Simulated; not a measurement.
Run report: GaCl, geometry relaxation

System: GaCl, SMILES [Cl][Ga].
Method: SVWN5/def2-TZVP, RKS.

The geometry comes from this level: PBE0-D4/def2-TZVP.

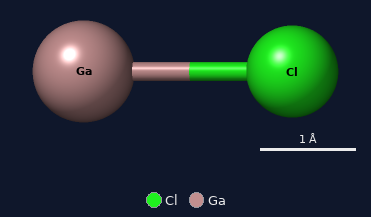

The structure as given in the input (ball-and-stick view, seen on its broad side). Sticks mark near contacts. Bond lengths as drawn: Cl–Ga 2.22 Å.

Key numbers

- outcome: converged
- total energy: −2380.637419 hartree
- basis functions: 85
- largest force: 0.001 eV/Å
- SCF solution under orbital rotations: stable
- dipole moment: 2.09 D
- hardware: 1 thread of Arm Neoverse V1, 24 GiB of memory available, shared host
- wall time: 3.3 s
- peak memory: 0.093 GiB

Input file
```yaml
basis:
  gaussian:
    orbitals: def2-TZVP
    fitting:
      mean_field: def2-universal-jkfit
crystal:
  periodic: [false, false, false]
  atoms:
    - symbol: Cl
      position_ang: [-0.000000, 0.000000, -0.023560]
    - symbol: Ga
      position_ang: [0.000000, -0.000000, 2.192160]
relax:
  f_tol: 0.002
hamiltonian:
  xc: {name: SVWN5}
```

Launch command:
```bash
dft run run.yaml --threads 1 --pin off --max-ram 3480MiB --events-out events.jsonl --progress --plain --runs-dir runs
```

The program's output
```
The last accepted step is kept in runs//last_step.txt (removed where the run ends without a failure and the disk answers)
Functional definition: SVWN5
  name "SVWN5"
  exchange = slater_x
  correlation = vwn5_c
394 factors; integrals over basis functions are off by at most 3.1e-1 eV
mean field evaluation 1: about -64778.9638 eV, gradient 3.4e1 eV
mean field evaluation 2: about -64769.5329 eV, gradient 7.5e1 eV
mean field evaluation 4: about -64780.4177 eV, gradient 3.3e0 eV
mean field evaluation 8: about -64780.4408 eV, gradient 3.5e-2 eV
mean field -64780.44084946 eV, -2380.6372914577 hartree, gradient 7.5e-6 eV, S^2 0.000000; 0 other end points of the search recorded, 0 dependent functions left out
the calculation of the forces begins
reference -64780.44087500 eV, -2380.6372923962 hartree; 24, 24 occupied and 61, 61 virtual orbitals, 394 factors
relax step   1: F+E_penalty+E_count = -64780.44084946 eV  Δ(F+E_penalty+E_count) = +0.000e0 eV  max|allowed force component| = 2.779e-1 eV/Å  Δτ_max = 0.0000 Å  (25 SCF iters, accepted)
these checks for a lower state are left out or cut short: starts, cluster_reference, orbital_swaps, neighbouring_geometries, increment
394 factors; integrals over basis functions are off by at most 3.1e-1 eV
mean field evaluation 16: about -64780.4432 eV, gradient 1.1e-3 eV
mean field -64780.44391566 eV, -2380.6374041385 hartree, gradient 7.0e-6 eV, S^2 0.000000; 0 other end points of the search recorded, 0 dependent functions left out
the calculation of the forces begins
reference -64780.44394115 eV, -2380.6374050754 hartree; 24, 24 occupied and 61, 61 virtual orbitals, 394 factors
relax step   2: F+E_penalty+E_count = -64780.44391566 eV  Δ(F+E_penalty+E_count) = -3.066e-3 eV  max|allowed force component| = 9.424e-2 eV/Å  Δτ_max = 0.0082 Å  (25 SCF iters, accepted)
these checks for a lower state are left out or cut short: starts, cluster_reference, orbital_swaps, neighbouring_geometries, increment
394 factors; integrals over basis functions are off by at most 3.1e-1 eV
mean field -64780.44429291 eV, -2380.6374180022 hartree, gradient 2.4e-5 eV, S^2 0.000000; 0 other end points of the search recorded, 0 dependent functions left out
the calculation of the forces begins
reference -64780.44431838 eV, -2380.6374189384 hartree; 24, 24 occupied and 61, 61 virtual orbitals, 394 factors
relax step   3: F+E_penalty+E_count = -64780.44429291 eV  Δ(F+E_penalty+E_count) = -3.773e-4 eV  max|allowed force component| = 3.316e-3 eV/Å  Δτ_max = 0.0041 Å  (24 SCF iters, accepted)
these checks for a lower state are left out or cut short: starts, cluster_reference, orbital_swaps, neighbouring_geometries, increment
394 factors; integrals over basis functions are off by at most 3.1e-1 eV
mean field -64780.44429328 eV, -2380.6374180158 hartree, gradient 3.7e-6 eV, S^2 0.000000; 0 other end points of the search recorded, 0 dependent functions left out
the calculation of the forces begins
reference -64780.44431875 eV, -2380.6374189520 hartree; 24, 24 occupied and 61, 61 virtual orbitals, 394 factors
relax step   4: F+E_penalty+E_count = -64780.44429328 eV  Δ(F+E_penalty+E_count) = -3.685e-7 eV  max|allowed force component| = 1.454e-3 eV/Å  Δτ_max = 0.0002 Å  (19 SCF iters, accepted)
394 factors; integrals over basis functions are off by at most 3.1e-1 eV
mean field evaluation 32: about -64780.4434 eV, gradient 9.6e-3 eV
```

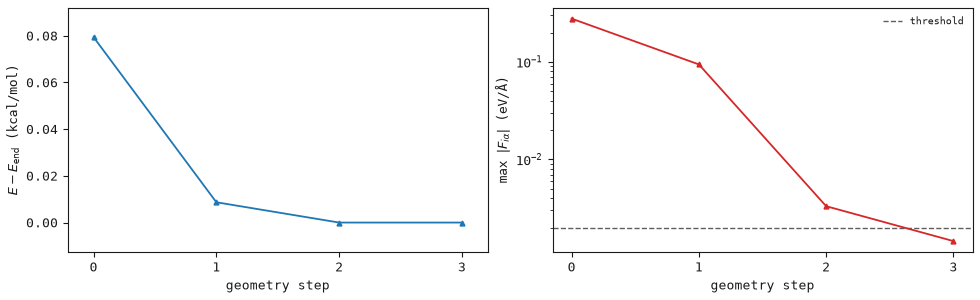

Progress of the relaxation, step by step (the first geometry is step 0 here and step 1 in the log). The largest moves after the best rigid fit, 0.012 Å, are those of Cl1 and Ga2. By element the largest moves are Cl 0.012 Å, Ga 0.012 Å. Among the contacts that change: Cl1–Ga2 2.216 → 2.191 Å. Over 3 geometry steps the energy falls by 0.08 kcal/mol. The largest force component goes from 0.28 to 0.0015 eV/Å. (Atoms are counted from 1 in the order of the input.)

```
mean field -64780.44429328 eV, -2380.6374180158 hartree, gradient 3.7e-6 eV, S^2 0.000000; 1 other end points of the search recorded, 0 dependent functions left out
the calculation of the forces begins
reference -64780.44431875 eV, -2380.6374189520 hartree; 24, 24 occupied and 61, 61 virtual orbitals, 394 factors
Total energy: -64780.44431875 eV, -2380.6374189520 hartree
Atom 0 at    -0.000000    -0.000000    -0.011445 Å, force    -0.000000     0.000000     0.001454 eV/Å
Atom 1 at     0.000000     0.000000     2.180045 Å, force    -0.000000    -0.000000    -0.001454 eV/Å
Dipole moment:     0.000000     0.000000     0.434434 e Å
```

Trajectory as extended XYZ (Å, eV, eV/Å), 4 frames, from step=1 to step=4
```
2
Properties=species:S:1:pos:R:3:forces:R:3 step=1 energy=-64780.44085
Cl    0.0000    0.0000   -0.0236    0.0000   0.0000   0.2779
Ga    0.0000    0.0000    2.1922    0.0000   0.0000  -0.2779
2
Properties=species:S:1:pos:R:3:forces:R:3 step=2 energy=-64780.44392
Cl    0.0000    0.0000   -0.0154    0.0000   0.0000   0.0942
Ga    0.0000    0.0000    2.1840    0.0000   0.0000  -0.0942
2
Properties=species:S:1:pos:R:3:forces:R:3 step=3 energy=-64780.44429
Cl    0.0000    0.0000   -0.0112    0.0000   0.0000  -0.0033
Ga    0.0000    0.0000    2.1798    0.0000   0.0000   0.0033
2
Properties=species:S:1:pos:R:3:forces:R:3 step=4 energy=-64780.44429
Cl    0.0000    0.0000   -0.0114    0.0000   0.0000   0.0015
Ga    0.0000    0.0000    2.1800    0.0000   0.0000  -0.0015
```
